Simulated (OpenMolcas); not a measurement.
# C3H7Cl (1-chloropropane): B98/def2-TZVP (RICD fitting)

Aim: the vertical singlet–triplet gap of C3H7Cl (1-chloropropane) at B98/def2-TZVP (RICD fitting), from 2 runs. 

Program for the calculation: OpenMolcas 26.06.

### Step 1. The structure to begin with

C3H7Cl: 11 atoms, total charge 0, spin state singlet. As SMILES, `CCCCl`. The coordinates come from a PBE0-D4/def2-TZVP relaxation. This is one conformer, not always the lowest.

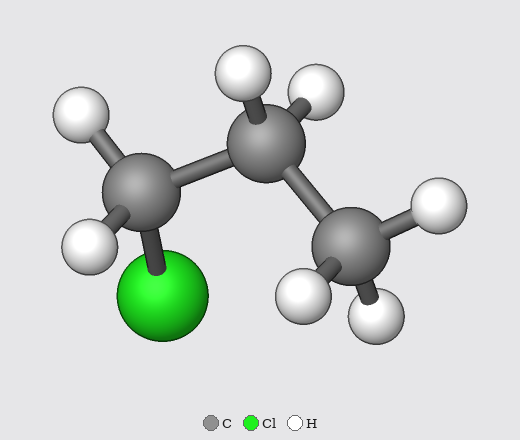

Viewed from a chosen angle; carbon grey, chlorine green, hydrogen white.

### Step 2. Energy and forces at B98/def2-TZVP (RICD fitting)

geom.xyz reads:

```xyz
11

C     -0.811400     1.004000     0.042600
C     -0.136300    -0.246800     0.573600
C      0.973200    -0.768100    -0.310500
Cl     0.367700    -1.319700    -1.901800
H     -1.275800     0.816000    -0.927000
H     -1.588000     1.349300     0.727700
H     -0.090500     1.816700    -0.083200
H     -0.872100    -1.041800     0.726600
H      0.310900    -0.042500     1.554000
H      1.471500    -1.627200     0.136700
H      1.716000     0.003200    -0.518100
```

job.inp reads:

```
* C3H7Cl Kohn-Sham DFT

&GATEWAY
 BasLib=$CurrDir
 Coord=geom.xyz
 Basis=def2-TZVP
 Group=NoSym
 RICD

&SEWARD

&SCF
 KSDFT=HYB_GGA_XC_SB98_2C
 PrOrbitals=0

&ALASKA
```

The basis set def2-TZVP is read from a file made from the Basis Set Exchange's data (not shown).

Command:

```bash
$ export MOLCAS_MEM=1860
$ pymolcas job.inp > job.log
```

Output, cut to the lines that bear on the results:

```text
--- Start Module: gateway ---
[...]
--- Stop Module: gateway /rc=_RC_ALL_IS_WELL_ ---
[...]
      Basis functions          172
[...]
--- Start Module: scf ---
[...]
       Convergence after  11 Iterations
[...]
::    Total KS-DFT energy                            -578.7095807727
[...]
      Total spin, S                                     0.0000000000
[...]
      Total electronic charge=   42.000000
      Total            charge=   -0.000000
[...]
      Dipole Moment (debye):
      Origin of the operator (angstrom)=    0.1645   -0.5767   -0.7845
                   X=  4.4017E-01               Y=  7.0041E-01               Z=  1.8879E+00           Total=  2.0612E+00
      Quadrupole Moment (debye*angstrom):
[...]
--- Stop Module: scf /rc=_RC_ALL_IS_WELL_ ---
[...]
--- Start Module: alaska ---
[...]
 *              Molecular gradients               *
 **************************************************
  Irreducible representation: a
 ------------------------------------------------------------------------------------------
                              X                       Y                       Z
 ------------------------------------------------------------------------------------------
  C1                2.68064414262525E-03   -4.38809102919979E-03    1.47485897254751E-03
  C2                1.24078484035617E-03    2.38572591591657E-03   -4.79798361097394E-03
  C3               -6.55338020736185E-03   -4.55424543745420E-04   -4.22281055156493E-03
  CL4               2.46543744391259E-03    3.36108010453096E-03    8.56229304429590E-03
  H5                3.81487394979896E-04   -2.11978380961805E-04    3.00278165878964E-04
  H6                4.41760271935987E-04   -3.18031000718699E-04   -3.20542549392844E-04
  H7               -2.39625034593960E-04   -5.93720017603605E-04    4.05007389276402E-05
  H8                3.96902363027696E-04    2.65573981360845E-04   -2.22140843880725E-04
[...]
--- Stop Module: alaska /rc=_RC_ALL_IS_WELL_ ---
[...]
```

Wall time 41 s (1 thread of Arm Neoverse V1, shared host); peak memory 0.44 GiB.

### Step 3. The triplet at the same level

geom.xyz is that of step 2.

job.inp reads:

```
* C3H7Cl Kohn-Sham DFT
>>> EXPORT MOLCAS_PRINT=2

&gateway
 baslib=$CurrDir
 coord=geom.xyz
 basis=def2-TZVP
 group=NoSym
 ricd

&seward

&scf
 uhf
 spin=3
 ksdft=HYB_GGA_XC_SB98_2C
 prorbitals=0

&alaska
```

The basis set def2-TZVP is read from a file made from the Basis Set Exchange's data (not shown).

Command:

```bash
$ export MOLCAS_MEM=1860
$ pymolcas job.inp > job.log
```

Output, cut to the lines that bear on the results:

```text
--- Start Module: gateway ---
[...]
--- Stop Module: gateway /rc=_RC_ALL_IS_WELL_ ---
[...]
      Basis functions          172
[...]
--- Start Module: scf ---
[...]
       Convergence after  26 Iterations
[...]
::    Total KS-DFT energy                            -578.4574447613
[...]
      Total spin, S                                     1.0017806323
[...]
      Total electronic charge=   42.000000
      Total            charge=   -0.000000
[...]
      Dipole Moment (debye):
      Origin of the operator (angstrom)=    0.1645   -0.5767   -0.7845
                   X=  2.1538E-01               Y=  2.8621E-01               Z=  7.8246E-01           Total=  8.6056E-01
      Quadrupole Moment (debye*angstrom):
[...]
--- Stop Module: scf /rc=_RC_ALL_IS_WELL_ ---
[...]
--- Start Module: alaska ---
[...]
 *              Molecular gradients               *
 **************************************************
  Irreducible representation: a
 ------------------------------------------------------------------------------------------
                              X                       Y                       Z
 ------------------------------------------------------------------------------------------
  C1                2.17946380450362E-03   -5.05292746855979E-03    7.51437688963463E-04
  C2               -1.11954328545547E-02    2.76013894745886E-03   -1.18646439091563E-02
  C3               -2.47816365059483E-02   -4.85910412009940E-02   -1.19841809542461E-01
  CL4               4.70898235714994E-02    4.79866236941371E-02    1.31347646062936E-01
  H5                1.13746238015056E-03   -2.91088727252392E-04    1.90420015920889E-03
  H6                8.44839030593736E-04   -5.09711020851400E-04    3.22858006281734E-04
  H7               -5.10329309272972E-04   -7.15512842280219E-04   -3.32789248030929E-06
  H8                3.27115022119706E-03    1.86589265509074E-03    3.08650583563663E-04
[...]
--- Stop Module: alaska /rc=_RC_ALL_IS_WELL_ ---
[...]
```

It took 2.2 min on 1 thread of Arm Neoverse V1, shared host; peak memory 0.44 GiB.

### Step 4. What came out

Level: B98/def2-TZVP (RICD fitting).

```
                                        quantity          value
                           singlet: total energy  -578.70958 Eh
                          singlet: dipole moment         2.06 D
                            singlet: HOMO energy       -8.07 eV
                            singlet: LUMO energy        0.85 eV
                          singlet: HOMO–LUMO gap        8.91 eV
               singlet: largest force on an atom     0.490 eV/Å
                           triplet: total energy  -578.45744 Eh
                          triplet: dipole moment         0.86 D
     triplet: HOMO energy (highest over α and β)       -1.56 eV
                                   triplet: ⟨S²⟩          2.005
               triplet: largest force on an atom     7.588 eV/Å
vertical energy of the triplet above the singlet       6.861 eV
```

At this shape the triplet lies 6.86 eV (662 kJ/mol) above the singlet. The largest force (singlet) is 0.49 eV/Å: the shape isn't a stationary point for this species at this level.
